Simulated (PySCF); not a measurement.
C3H8AlNO

Input

```
{"job": {"kind": "uv", "xc": "B3LYP", "basis": "def2-SVPD", "nstates": 8, "ntriplets": 3}, "charge": 0, "multiplicity": 1}
O     -1.312618    -1.420211    -0.151367
C     -1.676207    -0.112641    -0.438848
C     -1.257269     0.882491     0.691339
C      0.161326     0.934973     0.715719
N      1.308407     0.887514     0.653701
Al     2.536128    -0.390029    -0.255092
H     -0.375394    -1.564998    -0.355220
H     -1.254130     0.235070    -1.390162
H     -2.768022    -0.098532    -0.504103
H     -1.624597     0.508642     1.650558
H     -1.676645     1.871207     0.497206
H      3.632108     0.564087    -0.814532
H      1.502053    -0.996906    -1.310717
H      2.804182    -1.301139     0.989352
```

Command:

```sh
OMP_NUM_THREADS=1 python probes_run.py task.json out
```

Geometry: GFN2-xTB.

Level of theory: B3LYP/def2-SVPD, SCF density, gas phase in PySCF.

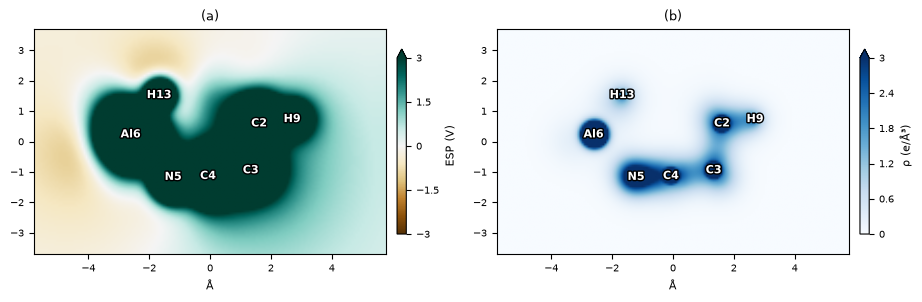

Figure 1. (a) molecular electrostatic potential; (b) total electron density on the plane of atoms C3, C2 and H9.

### Describe what can be read from this map.

- The section cuts through C, N, Al and H sites.
- C–N (1.15 Å): ρ is about 3.6 e/Å³ halfway.
- C–C (1.42 Å): ρ is about 1.9 e/Å³ halfway.
- Al–N (1.99 Å): ρ at the midpoint is about 0.45 e/Å³.
- C–C (1.56 Å): ρ is about 1.5 e/Å³ halfway.
- C–H (1.09 Å): ρ at the midpoint is about 2 e/Å³.
- In this plane, outside the dense part of the molecule, the potential is most negative (−1.0 V) near H12, which lies off the plane.

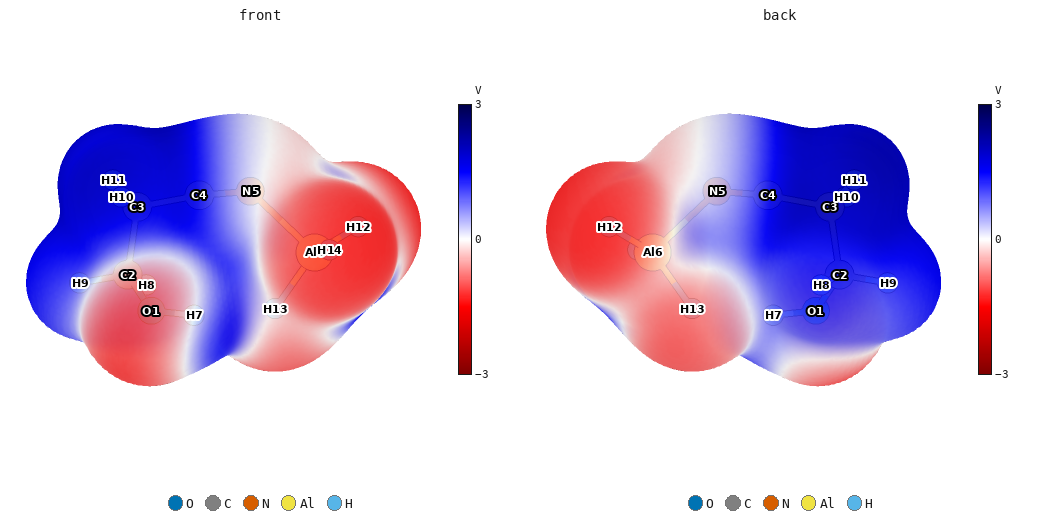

Figure 2. The molecular electrostatic potential painted on the density surface at 0.002 e/bohr³, seen from the front and from behind; the colour scale runs from red (negative) to blue (positive).

### Which sites attract a positive test charge, and which a negative one?

A positive charge is drawn to the negative regions and a negative charge to the positive ones. The most negative region (about −1.3 V) lies over H12 and H14, the most positive (about +2.1 V) over H11.

The TDDFT B3LYP/def2-SVPD run behind this (14 atoms in its input) needed 51 s of wall time on one thread of Intel Xeon at 2.7 GHz, with a peak memory of 0.69 GiB. The host was shared with other jobs, which can slow a run.
